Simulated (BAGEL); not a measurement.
**BH2SClO (SMILES OB(S)Cl) at PBE0/def2-SVPD (density fitting with qzvpp-jkfit)**

Aim: the energy change on altering one bond length of BH2SClO at PBE0/def2-SVPD (density fitting with qzvpp-jkfit), from 2 runs. 

The results are computed with BAGEL 1.2.2.

1 further run of the same task is left out (set aside as unsound or not needed).

## Step 1: The system as given

BH2SClO: 6 atoms, total charge 0, spin state singlet. SMILES: `OB(S)Cl`. The coordinates come from a PBE0-D4/def2-TZVP relaxation. This is one conformer, not always the lowest.

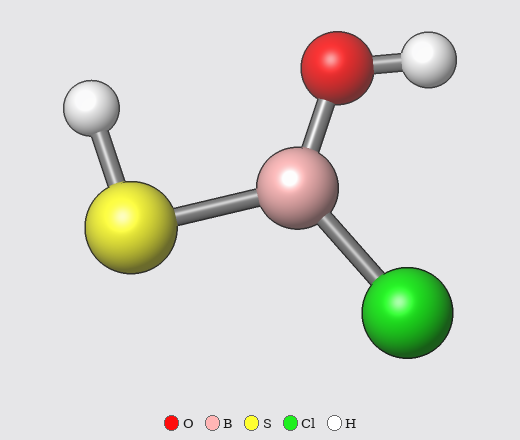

The structure, seen from a chosen angle (oxygen red, boron pink, sulfur yellow, chlorine green, hydrogen white).

## Step 2: A single-point energy at PBE0/def2-SVPD (density fitting with qzvpp-jkfit)

Contents of input.json:

```json
{ "bagel" : [

{
  "title" : "molecule",
  "basis" : "def2-svpd.json",
  "df_basis" : "qzvpp-jkfit",
  "angstrom" : true,
  "geometry" : [
    { "atom" : "O", "xyz" : [    0.301700,    0.908000,   -0.627200 ] },
    { "atom" : "B", "xyz" : [   -0.232300,   -0.218400,   -0.112900 ] },
    { "atom" : "S", "xyz" : [    0.333000,   -0.896100,    1.455800 ] },
    { "atom" : "Cl", "xyz" : [   -1.520700,   -1.084000,   -0.964300 ] },
    { "atom" : "H", "xyz" : [   -0.088300,    1.162600,   -1.468700 ] },
    { "atom" : "H", "xyz" : [    1.248600,    0.063900,    1.671200 ] }
  ]
},
{ "title" : "ks", "xc_func" : "pbe0" },
{ "title" : "print", "file" : "orbitals.molden", "orbitals" : true }

]}
```

The basis set def2-SVPD is read from a file made from the Basis Set Exchange's data (not shown).

Started as:

```bash
$ BAGEL_NUM_THREADS=1 BAGEL input.json > input.out
```

What it wrote:

```text
* using 1 threads per process

  ===============================================================
  ===============================================================

  *** Geometry ***

  { "atom" : "O", "xyz" : [      0.570130,      1.715871,     -1.185236 ] },
  { "atom" : "B", "xyz" : [     -0.438983,     -0.412716,     -0.213350 ] },
  { "atom" : "S", "xyz" : [      0.629279,     -1.693384,      2.751063 ] },
  { "atom" : "Cl", "xyz" : [     -2.873707,     -2.048463,     -1.822263 ] },
  { "atom" : "H", "xyz" : [     -0.166863,      2.196996,     -2.775441 ] },
  { "atom" : "H", "xyz" : [      2.359512,      0.120753,      3.158110 ] },

  Number of auxiliary basis functions:      444

  Since a DF basis is specified, we compute 2- and 3-index integrals:
    o Being stored without compression. Storage requirement is 0.045 GB

  Number of basis functions:      113
  Number of electrons      :       48

    * METHOD: MOLECULE                             0.18

  *** Kohn-Sham DFT ***

    * Removing 10686 points whose weight is below 1.00e-10
    * Grid points: 78750

  === Nuclear Repulsion ===
   185.6608348315

       - DIIS with orbital gradients will be used.

  === KS iteration (pbe0 / def2-svpd.json) ===
      0       -938.95778263          0.08583156           0.38
      1       -927.31023742          0.12463831           0.55
      2       -911.62444473          0.15484512           0.34
      3       -940.41787486          0.12122299           0.35
      4       -951.99799746          0.10336246           0.34
      5       -957.58806518          0.04173755           0.35
      6       -958.22387412          0.04195878           0.35
      7       -958.87965465          0.01766500           0.32
      8       -959.04243058          0.00737359           0.34
      9       -959.06688847          0.00277200           0.38
     10       -959.07178465          0.00039020           0.34
     11       -959.07189606          0.00013283           0.35
     12       -959.07190791          0.00002070           0.48
     13       -959.07190819          0.00000607           0.34
     14       -959.07190822          0.00000236           0.35
     15       -959.07190823          0.00000039           0.33
     16       -959.07190823          0.00000013           0.31
     17       -959.07190823          0.00000005           0.32
     18       -959.07190823          0.00000002           0.32
     19       -959.07190823          0.00000001           0.33
    * SCF iteration converged.

    * Permanent dipole moment:
           (   -0.198533,    -0.529240,     0.316149) a.u.

    * METHOD: KS                                   7.60

    * METHOD: PRINT                                0.02

  ===============================================================
```

Wall time 9 s (1 thread of Intel Xeon 6975P-C (Granite Rapids), shared host); peak memory 0.42 GiB.

## Step 3: The distorted shape, same level

Contents of calc.json:

```json
{ "bagel" : [

{
  "title" : "molecule",
  "basis" : "def2-svpd.json",
  "df_basis" : "qzvpp-jkfit",
  "angstrom" : true,
  "geometry" : [
    { "atom" : "O", "xyz" : [    0.132103,    1.111318,   -1.097830 ] },
    { "atom" : "B", "xyz" : [   -0.401897,   -0.015082,   -0.583530 ] },
    { "atom" : "S", "xyz" : [    0.333000,   -0.896100,    1.455800 ] },
    { "atom" : "Cl", "xyz" : [   -1.690297,   -0.880682,   -1.434930 ] },
    { "atom" : "H", "xyz" : [   -0.257897,    1.365918,   -1.939330 ] },
    { "atom" : "H", "xyz" : [    1.248600,    0.063900,    1.671200 ] }
  ]
},
{
  "title" : "ks",
  "xc_func" : "pbe0"
},
{
  "title" : "print",
  "file" : "orbitals.molden",
  "orbitals" : true
}

]}
```

The basis set def2-SVPD is read from a file made from the Basis Set Exchange's data (not shown).

Started as:

```bash
$ BAGEL_NUM_THREADS=1 BAGEL calc.json > calc.out
```

What it wrote:

```text
* using 1 threads per process

  ===============================================================
  ===============================================================

  *** Geometry ***

  { "atom" : "O", "xyz" : [      0.249638,      2.100087,     -2.074598 ] },
  { "atom" : "B", "xyz" : [     -0.759475,     -0.028501,     -1.102712 ] },
  { "atom" : "S", "xyz" : [      0.629279,     -1.693384,      2.751063 ] },
  { "atom" : "Cl", "xyz" : [     -3.194198,     -1.664248,     -2.711625 ] },
  { "atom" : "H", "xyz" : [     -0.487355,      2.581211,     -3.664803 ] },
  { "atom" : "H", "xyz" : [      2.359512,      0.120753,      3.158110 ] },

  Number of auxiliary basis functions:      444

  Since a DF basis is specified, we compute 2- and 3-index integrals:
    o Being stored without compression. Storage requirement is 0.045 GB

  Number of basis functions:      113
  Number of electrons      :       48

    * METHOD: MOLECULE                             0.23

  *** Kohn-Sham DFT ***

    * Removing 10004 points whose weight is below 1.00e-10
    * Grid points: 79432

  === Nuclear Repulsion ===
   169.1566004797

       - DIIS with orbital gradients will be used.

  === KS iteration (pbe0 / def2-svpd.json) ===
      0       -938.85359114          0.08314106           0.40
      1       -930.35306450          0.12407964           0.54
      2       -916.00242660          0.11616373           0.45
      3       -938.60149522          0.11927774           0.40
      4       -958.30320779          0.03389830           0.47
      5       -958.09169920          0.04270605           0.50
      6       -958.99268298          0.00556636           0.46
      7       -959.00229089          0.00448147           0.42
      8       -959.01557308          0.00140726           0.43
      9       -959.01714015          0.00043746           0.47
     10       -959.01724434          0.00008391           0.38
     11       -959.01724867          0.00003617           0.40
     12       -959.01724932          0.00001350           0.40
     13       -959.01724943          0.00000781           0.37
     14       -959.01724944          0.00000461           0.50
     15       -959.01724946          0.00000082           0.34
     16       -959.01724946          0.00000028           0.33
     17       -959.01724946          0.00000007           0.38
     18       -959.01724946          0.00000002           0.33
     19       -959.01724946          0.00000001           0.35
    * SCF iteration converged.

    * Permanent dipole moment:
           (    0.089855,    -0.694067,     0.911955) a.u.

    * METHOD: KS                                   8.77

    * METHOD: PRINT                                0.02

  ===============================================================
```

It took 10 s on 1 thread of Intel Xeon 6975P-C (Granite Rapids), shared host; peak memory 0.43 GiB.

## Step 4: What came out

At PBE0/def2-SVPD (density fitting with qzvpp-jkfit):

| quantity | value |
| --- | --- |
| first shape: total energy | -959.07191 Eh |
| first shape: dipole moment | 1.65 D |
| first shape: HOMO energy | -8.02 eV |
| first shape: LUMO energy | -0.24 eV |
| first shape: HOMO–LUMO gap | 7.78 eV |
| distorted shape: total energy | -959.01725 Eh |
| distorted shape: dipole moment | 2.92 D |
| distorted shape: HOMO energy | -7.20 eV |
| distorted shape: LUMO energy | -1.27 eV |
| distorted shape: HOMO–LUMO gap | 5.94 eV |
| energy change with the B2–S3 bond stretched from 1.800 to 2.340 Å | 1.487 eV |

**Reading.** With the B2–S3 bond stretched from 1.800 to 2.340 Å the energy rises by 1.49 eV (34 kcal/mol). The first shape isn't relaxed at this level, so the change isn't measured from a minimum.
